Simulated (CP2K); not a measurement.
# Inner-shell spectrum of urea monohydrate

Where do the core excitations of urea monohydrate lie (N K and O K edges), and which settings decide that?

Program: CP2K 2026.2. Level of theory: linear-response TDDFT with core-valence separation, all-electron GAPW. Results are calculated unless marked as measured.

## 1. Set-up

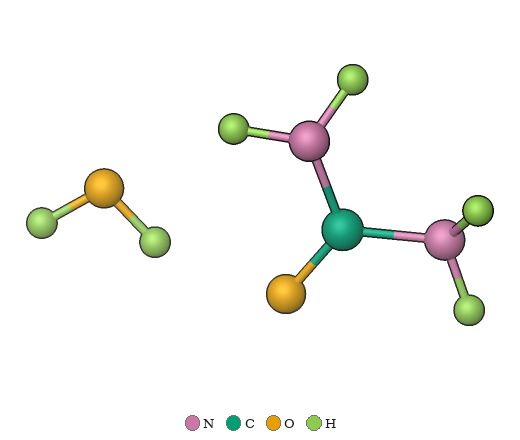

The cell as given, tilted (nitrogen pink, carbon teal, oxygen orange, hydrogen green).

Bond lengths: N1–C2 1.349 Å, C2–N3 1.350 Å, C2–O4 1.222 Å, N1–H6 1.010 Å, N1–H7 1.012 Å, N3–H8 1.010 Å, N3–H9 1.022 Å, O5–H10 0.983 Å, O5–H11 0.970 Å. Angles: N1–C2–N3 113.1°, N1–C2–O4 123.7°, N3–C2–O4 123.2°, C2–N1–H6 115.5°, C2–N1–H7 113.4°, H6–N1–H7 114.4°, C2–N3–H8 115.8°, C2–N3–H9 113.1°, H8–N3–H9 113.1°, H10–O5–H11 101.7°.

## 2. Relaxing the start structure

The start structure is a rough guess, built from the bonding pattern.

File run.inp:

```
&GLOBAL
  PROJECT mol
  RUN_TYPE GEO_OPT
  PRINT_LEVEL LOW
  PREFERRED_DIAG_LIBRARY SCALAPACK
&END GLOBAL
&MOTION
  &GEO_OPT
    OPTIMIZER BFGS
    MAX_ITER 160
    MAX_FORCE 1.0E-3
    RMS_FORCE 6.0E-4
    MAX_DR 2.0E-2
    RMS_DR 1.0E-2
  &END GEO_OPT
&END MOTION
&FORCE_EVAL
  &DFT
    BASIS_SET_FILE_NAME BASIS_MOLOPT_UZH
    POTENTIAL_FILE_NAME POTENTIAL_UZH
    CHARGE 0
    &MGRID
      CUTOFF 320
      REL_CUTOFF 40
    &END MGRID
    &SCF
      EPS_SCF 1.0E-6
      MAX_SCF 60
    &END SCF
    &XC
      &XC_FUNCTIONAL PBE
      &END XC_FUNCTIONAL
    &END XC
  &END DFT
  &SUBSYS
    &CELL
      ABC 12 12 12
      PERIODIC XYZ
    &END CELL
    &TOPOLOGY
      &CENTER_COORDINATES
      &END CENTER_COORDINATES
    &END TOPOLOGY
    &COORD
      N     0.449100    1.072000    1.686800
      C     0.144400    0.493500    0.506700
      N     0.669000   -0.743000    0.371300
      O    -0.536300    1.029300   -0.355000
      O    -0.924100   -1.087000   -2.099300
      H     1.373500    0.873100    2.042400
      H     0.181600    2.047100    1.737200
      H     0.661500   -1.317100    1.201800
      H     0.329100   -1.233900   -0.457700
      H    -0.979600   -0.196900   -1.685300
      H    -1.368000   -0.937200   -2.948800
    &END COORD
    &KIND N
      BASIS_SET TZV2P-MOLOPT-PBE-GTH-q5
      POTENTIAL GTH-PBE-q5
    &END KIND
    &KIND C
      BASIS_SET TZV2P-MOLOPT-PBE-GTH-q4
      POTENTIAL GTH-PBE-q4
    &END KIND
    &KIND O
      BASIS_SET TZV2P-MOLOPT-PBE-GTH-q6
      POTENTIAL GTH-PBE-q6
    &END KIND
    &KIND H
      BASIS_SET TZV2P-MOLOPT-PBE-GTH-q1
      POTENTIAL GTH-PBE-q1
    &END KIND
  &END SUBSYS
&END FORCE_EVAL
```

The run is started by

```console
> OMP_NUM_THREADS=2 cp2k.psmp -i run.inp -o run.out
```

Numbers of over 12 decimals in the logs are rounded to 6 here.

The program printed:

```text
 [... set-up and first SCF ...]
    14 DIIS/Diag.  0.11E-05    1.1     0.00000056       -61.2502333533 -2.47E-11
  *** SCF run converged in    14 steps ***
  Electronic density on regular grids:        -31.9999999761        0.0000000239
  Core density on regular grids:               31.9999999986       -0.0000000014
  Total charge density on r-space grids:        0.0000000225
  Total charge density g-space grids:           0.0000000225
  Overlap energy of the core charge distribution:               8.70089e-07
[...]
Total charge density on r-space grids:        0.0000000672
  Total charge density g-space grids:           0.0000000672
  Overlap energy of the core charge distribution:               6.13775e-07
  Self energy of the core charge distribution:               -154.547893
  Core Hamiltonian energy:                                     45.729644
  Hartree energy:                                              63.580504
  Exchange-correlation energy:                                -16.018501
  Total energy:                                               -61.256245
 ENERGY| Total FORCE_EVAL ( QS ) energy [hartree]            -61.256245
```

Elapsed: 3.9 min, on 2 threads of Arm Neoverse V1, shared host; peak memory 1 GiB.

The optimisation converged. Bond lengths (Å): N1–C2 1.384, C2–N3 1.375, C2–O4 1.245, N–H 1.014 to 1.021, O–H 0.969 to 0.992.

## 3. N K edge, PBEh(45%), aug-cc-pVDZ

These atoms are excited: N1 (bonded to C and 2 H) and N3 (bonded to C and 2 H, gives 1 H bond).

File run.inp:

```
&GLOBAL
  PROJECT mol
  RUN_TYPE ENERGY
  PRINT_LEVEL LOW
  PREFERRED_DIAG_LIBRARY SCALAPACK
&END GLOBAL
&FORCE_EVAL
  &DFT
    BASIS_SET_FILE_NAME EMSL_BASIS_SETS
    POTENTIAL_FILE_NAME POTENTIAL
    AUTO_BASIS RI_XAS MEDIUM
    CHARGE 0
    &MGRID
      CUTOFF 300
      REL_CUTOFF 50
      NGRIDS 5
    &END MGRID
    &QS
      METHOD GAPW
    &END QS
    &POISSON
      PERIODIC NONE
      PSOLVER WAVELET
    &END POISSON
    &SCF
      SCF_GUESS ATOMIC
      EPS_SCF 1.0E-07
      MAX_SCF 60
    &END SCF
    &XC
      &XC_FUNCTIONAL
        &HYB_GGA_XC_PBEH
          _BETA 0.45
        &END HYB_GGA_XC_PBEH
      &END XC_FUNCTIONAL
      &HF
        FRACTION 0.45
        &MEMORY
          MAX_MEMORY 4800
        &END MEMORY
      &END HF
    &END XC
    &XAS_TDP
      &DONOR_STATES
        DEFINE_EXCITED BY_INDEX
        ATOM_LIST 1 3
        STATE_TYPES 1s 1s
        N_SEARCH 5
        LOCALIZE
      &END DONOR_STATES
      TAMM_DANCOFF T
      N_EXCITED 24
      GRID N 150 200
      &KERNEL
        RI_REGION 3
        &XC_FUNCTIONAL
          &HYB_GGA_XC_PBEH
            _BETA 0.45
          &END HYB_GGA_XC_PBEH
        &END XC_FUNCTIONAL
        &EXACT_EXCHANGE
          FRACTION 0.45
        &END EXACT_EXCHANGE
      &END KERNEL
    &END XAS_TDP
    &LOCALIZE
    &END LOCALIZE
  &END DFT
  &SUBSYS
    &CELL
      ABC 14 14 14
      PERIODIC NONE
    &END CELL
    &TOPOLOGY
      &CENTER_COORDINATES
      &END CENTER_COORDINATES
    &END TOPOLOGY
    &COORD
      N     0.393118    1.132669    1.677351
      C     0.115941    0.489651    0.483497
      N     0.662560   -0.763597    0.340465
      O    -0.591726    1.027499   -0.387572
      O    -0.944800   -1.106902   -2.069796
      H     1.240161    0.888832    2.181680
      H     0.166935    2.121936    1.670313
      H     0.898114   -1.286202    1.176949
      H     0.303304   -1.304435   -0.447242
      H    -0.964306   -0.206173   -1.653988
      H    -1.279302   -0.993278   -2.971657
    &END COORD
    &KIND N
      BASIS_SET aug-cc-pVDZ
      POTENTIAL ALL
    &END KIND
    &KIND C
      BASIS_SET aug-cc-pVDZ
      POTENTIAL ALL
    &END KIND
    &KIND O
      BASIS_SET aug-cc-pVDZ
      POTENTIAL ALL
    &END KIND
    &KIND H
      BASIS_SET aug-cc-pVDZ
      POTENTIAL ALL
    &END KIND
  &END SUBSYS
&END FORCE_EVAL
```

The program printed:

```text
[banner, memory and clock lines left out]
 [... set-up lines ...]
 [... banner ...]
 TOTAL NUMBERS AND MAXIMUM NUMBERS
  Total number of            - Atomic kinds:                                   4
                             - Atoms:                                         11
                             - Shell sets:                                    70
                             - Shells:                                        75
                             - Primitive Cartesian functions:                127
                             - Cartesian basis functions:                    179
                             - Spherical basis functions:                    169
  Maximum angular momentum of the orbital basis functions:                     2
 SCF PARAMETERS         Density guess:                                    ATOMIC
                        max_scf:                                              60
                        max_scf_history:                                       0
                        max_diis:                                              4
                        eps_scf:                                        1.00E-07
                        eps_scf_history:                                0.00E+00
                        eps_diis:                                       1.00E-01
                        eps_eigval:                                     1.00E-05
                        level_shift [a.u.]:                             0.000000
                        Mixing method:                           DIRECT_P_MIXING
                        No outer SCF
 Extrapolation method: initial_guess
 Number of electrons:                                                         42
 Number of occupied orbitals:                                                 21
 Number of molecular orbitals:                                                21
 Number of orbital functions:                                                169
 Number of independent orbital functions:                                    169
 SCF WAVEFUNCTION OPTIMIZATION
  Step     Update method      Time    Convergence         Total energy    Change
     1 P_Mix/Diag. 0.40E+00   13.2     0.40872493      -302.3767551799 -3.02E+02
     2 P_Mix/Diag. 0.40E+00    3.5     0.24810757      -301.8444547893  5.32E-01
     3 P_Mix/Diag. 0.40E+00    3.5     0.15239692      -301.6220934156  2.22E-01
     4 P_Mix/Diag. 0.40E+00    3.4     0.09404833      -301.5281720801  9.39E-02
     5 DIIS/Diag.  0.50E-02    3.4     0.07333626      -301.4865937439  4.16E-02
     6 DIIS/Diag.  0.18E-02    3.3     0.00200192      -301.4462204561  4.04E-02
     7 DIIS/Diag.  0.69E-03    3.3     0.00052864      -301.4462376451 -1.72E-05
     8 DIIS/Diag.  0.89E-03    3.3     0.00064949      -301.4462379419 -2.97E-07
     9 DIIS/Diag.  0.26E-03    3.4     0.00010477      -301.4462398343 -1.89E-06
    10 DIIS/Diag.  0.14E-03    3.5     0.00006937      -301.4462398962 -6.19E-08
    11 DIIS/Diag.  0.65E-04    3.6     0.00001756      -301.4462399054 -9.25E-09
    12 DIIS/Diag.  0.11E-04    3.4     0.00000610      -301.4462399068 -1.38E-09
    13 DIIS/Diag.  0.61E-05    3.3     0.00000277      -301.4462399070 -2.13E-10
    14 DIIS/Diag.  0.25E-05    3.3     0.00000113      -301.4462399070 -2.82E-11
    15 DIIS/Diag.  0.17E-05    3.3     0.00000071      -301.4462399071 -7.28E-12
    16 DIIS/Diag.  0.71E-06    3.3     0.00000027      -301.4462399071 -1.36E-12
    17 DIIS/Diag.  0.33E-06    3.3     0.00000009      -301.4462399071 -5.68E-14
  *** SCF run converged in    17 steps ***
  Electronic density on regular grids:        -32.6452055928        9.3547944072
  Core density on regular grids:               42.0000000000       -0.0000000000
  Hard and soft densities (Lebedev):         -180.0485503415     -170.6937553430
  Total Rho_soft + Rho1_hard - Rho1_soft      -42.0000005913
  Total charge density (r-space):              -0.0000005913
  Total Rho_soft + Rho0_soft (g-space):        -0.0000006693
  Overlap energy of the core charge distribution:               1.81333e-06
  Self energy of the core charge distribution:               -278.994984
  Core Hamiltonian energy:                                    -31.961859
  Hartree energy:                                              90.012533
  Exchange-correlation energy:                                 -9.688364
  Hartree-Fock Exchange energy:                               -16.639113
  GAPW| Exc from hard and soft atomic rho1:                   -12.028648
  GAPW| local Eh = 1 center integrals:                        -42.145806
  Total energy:                                              -301.446240
  !===========================================================================!
  !                              XAS TDP                                      !
  !    Starting TDDFPT driven X-rays absorption spectroscopy calculations     !
  !===========================================================================!
  # Create and initialize the XAS_TDP environment
 LOCALIZE| The spread relative to a set of orbitals is computed
 LOCALIZE| Orbitals to be localized: Those with index between          1 and        5
 LOCALIZE| Spread defined by the Berry phase operator
 LOCALIZE| Optimal unitary transformation generated by Jacobi algorithm
  XAS_TDP| Reference calculation: Restricted Closed-Shell Kohn-Sham
  XAS_TDP| Tamm-Dancoff Approximation (TDA): On
  XAS_TDP| Transition Dipole Representation: VELOCITY
  XAS_TDP| EPS_PGF_XAS: 1.0E-05 (= EPS_PGF_ORB)
  XAS_TDP| EPS_FILTER: 1.0E-10
  XAS_TDP| Radial Grid(s) Info: Kind,  na,  nr
                                   N, 150, 200
  XAS_TDP| RI Region's Radius:  3.00 Ang
  XAS_TDP| XC Kernel Functional(s) used for the kernel:
 [... set-up lines ...]
  XAS_TDP| Exact Exchange Kernel: Yes
  EXACT_EXCHANGE| Scale: 0.450
  EXACT_EXCHANGE| Potential : Coulomb
  EXACT_EXCHANGE| EPS_SCREENING: 1.0E-08
  XAS_TDP| Overlap matrix occupation:  1.00
  # Localizing core orbitals for better identification
    Spread Functional     sum_in -w_i ln(|z_in|^2)    sum_in w_i(1-|z_in|^2)
                          sum_in w_i(1-|z_in|^2)/n
    Initial Spread (Berry) :                 0.3472087731        0.3469695425
                                             0.0693939085
    Localization by iterative Jacobi rotation
    Localization  for spin   1 converged in      1 iterations
    Spread Functional     sum_in -w_i ln(|z_in|^2)    sum_in w_i(1-|z_in|^2)
                          sum_in w_i(1-|z_in|^2)/n
    Total Spread (Berry) :                   0.3471566950        0.3469175300
                                             0.0693835060
  # Diagonalize localized MOs wrt the KS matrix in the subspace of each excited
    atom for better donor state identification.
  # Assign the relevant subset of the    5  lowest energy MOs to excited atoms
                    Associated    Associated        Distance to   MO spread (Ang^2)
  Spin  MO index    atom index     atom kind    MO center (Ang)   -w_i ln(|z_ij|^2)
     1         3             1             N          8.398E-05           1.986E-02
     1         4             3             N          7.553E-05           1.986E-02
  # Integrating the xc kernel on the atomic grids ...
      Excited atom, natoms in RI_REGION:
                 1                    7
                 3                    9
  # Computing the RI 3-center Coulomb integrals ...
  # Computing the RI 3-center Exchange integrals for batch    1(/   1) of 2 atoms of kind: N
  # Start of calculations for donor state of type 1s for atom   1 of kind N
    The following localized MO(s) have been associated with the donor state(s)
    based on the overlap with the components of a minimal STO basis:
                                             Spin   MO index     overlap(sum)
                                                1          3          0.99354
    The next best overlap for spin 1 is 0.00000 for MO with index    1
    Mulliken population analysis retricted to the associated MO(s) yields:
                                                  Spin  MO index     charge
                                                     1         3      0.993
    Calculations done:
    First singlet XAS excitation energy (eV):                398.225849
  # Start of calculations for donor state of type 1s for atom   3 of kind N
    The following localized MO(s) have been associated with the donor state(s)
    based on the overlap with the components of a minimal STO basis:
                                             Spin   MO index     overlap(sum)
                                                1          4          0.99443
    The next best overlap for spin 1 is 0.00000 for MO with index    1
    Mulliken population analysis retricted to the associated MO(s) yields:
                                                  Spin  MO index     charge
                                                     1         4      0.994
    Calculations done:
    First singlet XAS excitation energy (eV):                398.208654
  !===========================================================================!
  !     End of TDDFPT driven X-rays absorption spectroscopy calculations      !
  !===========================================================================!
 ENERGY| Total FORCE_EVAL ( QS ) energy [hartree]           -301.446240
```

The job ended after 78 s (2 threads; peak memory 2 GiB; 2.2 min of CPU time).

169 basis functions. The leading line of an atom is its first one with 35 % of the strongest within 2.5 eV of its lowest line over the strength cut. The first lines with a strength over 0.0015, states within 0.01 eV together:

| atom | energy (eV) | states | strength, one atom |
| --- | --- | --- | --- |
| N1 (bonded to C and 2 H) | 398.23 | 1 | 0.0088 |
|  | 398.83 | 1 | 0.0132 |
|  | 399.26 | 1 | 0.0253 |
|  | 400.17 | 1 | 0.0061 |
|  | 400.72 | 1 | 0.0059 |
|  | 400.93 | 1 | 0.0054 |
|  | 401.22 | 1 | 0.0053 |
| N3 (bonded to C and 2 H, gives 1 H bond) | 398.21 | 1 | 0.0108 |
|  | 398.53 | 1 | 0.0143 |
|  | 399.80 | 1 | 0.0089 |
|  | 399.83 | 1 | 0.0104 |
|  | 400.53 | 1 | 0.0067 |
|  | 400.70 | 1 | 0.0015 |
|  | 401.00 | 1 | 0.0063 |

On this uncorrected scale the thresholds (GW2X ionisation energy less its shift, from the run below) lie at N1 401.3 and N3 401.1 eV; lines above them are discretised continuum.

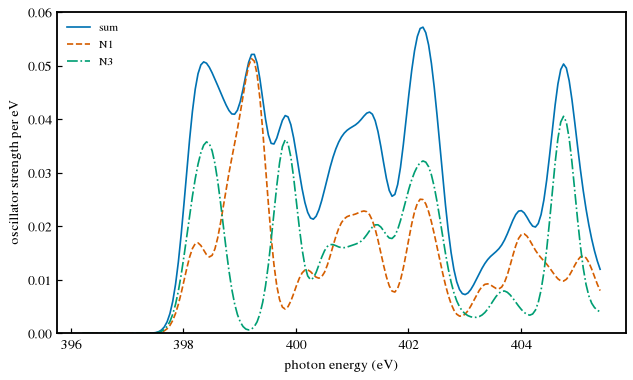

The N K spectrum of all atoms, Gaussian full width 0.5 eV.

## 4. GW2X correction, N K edge

Changed: GW2X switched on. The orbitals of the earlier run with this functional and basis are copied in, so most of the SCF is skipped.

Edit run.inp of step 3 so:

```diff
@@ -25,3 +25,3 @@
     &SCF
-      SCF_GUESS ATOMIC
+      SCF_GUESS RESTART
       EPS_SCF 1.0E-07
@@ -64,2 +64,4 @@
       &END KERNEL
+      &GW2X
+      &END GW2X
     &END XAS_TDP
```

The program printed:

```text
 [... SCF ...]
 Total energy:                                              -301.446240
 [...]
  # Start of calculations for donor state of type 1s for atom   1 of kind N
    The following localized MO(s) have been associated with the donor state(s)
    based on the overlap with the components of a minimal STO basis:
                                             Spin   MO index     overlap(sum)
                                                1          3          0.99354
    The next best overlap for spin 1 is 0.00000 for MO with index    1
    Mulliken population analysis retricted to the associated MO(s) yields:
                                                  Spin  MO index     charge
                                                     1         3      0.993
    - GW2X correction for donor MO with spin  1 and MO index    3:
                             iteration                convergence (eV)
                                     1                       14.353745
                                     2                        2.708420
                                     3                        0.038963
                                     4                        0.000007
      Final GW2X shift for this donor MO (eV):   5.666680
    Calculations done:
    First singlet XAS excitation energy (eV):                403.892528
    Ionization potentials for XPS (GW2X):                    406.925316
  # Start of calculations for donor state of type 1s for atom   3 of kind N
    The following localized MO(s) have been associated with the donor state(s)
    based on the overlap with the components of a minimal STO basis:
                                             Spin   MO index     overlap(sum)
                                                1          4          0.99443
    The next best overlap for spin 1 is 0.00000 for MO with index    1
    Mulliken population analysis retricted to the associated MO(s) yields:
                                                  Spin  MO index     charge
                                                     1         4      0.994
    - GW2X correction for donor MO with spin  1 and MO index    4:
                             iteration                convergence (eV)
                                     1                       14.389771
                                     2                        2.753621
                                     3                        0.040445
                                     4                        0.000008
      Final GW2X shift for this donor MO (eV):   5.583493
    Calculations done:
    First singlet XAS excitation energy (eV):                403.792146
    Ionization potentials for XPS (GW2X):                    406.638438
  !===========================================================================!
  !     End of TDDFPT driven X-rays absorption spectroscopy calculations      !
  !===========================================================================!
 ENERGY| Total FORCE_EVAL ( QS ) energy [hartree]           -300.065922
```

The job ended after 25 s (2 threads; peak memory 2 GiB; 42 s of CPU time).

The closing ENERGY line (-300.066 Ha) differs from the SCF total energy (-301.446 Ha); it is printed after the GW2X step and isn't used here.

Against PBEh(45%) in aug-cc-pVDZ, the leading lines move by +5.67 eV (N1, to 404.50) and +5.58 eV (N3, to 403.79).

| atom | GW2X shift (eV) | core ionisation energy (eV) | leading line (eV) | term value (eV) |
| --- | --- | --- | --- | --- |
| N1 | 5.67 | 406.93 | 404.50 | 2.43 |
| N3 | 5.58 | 406.64 | 403.79 | 2.85 |

(Continued in part 2 of 2.)

[Banner, clock and machine lines of the logs are left out without a mark of their own.]

[Logs are printed without paths, hosts, clocks, repeated set-up lines and the standing remarks that a program may print on its own settings, such as how far it seeks lower states.]

[Hosts, paths, dates, database ids (printed as entryN), source tags and the programs' standing remarks are cut or masked in the printed files.]
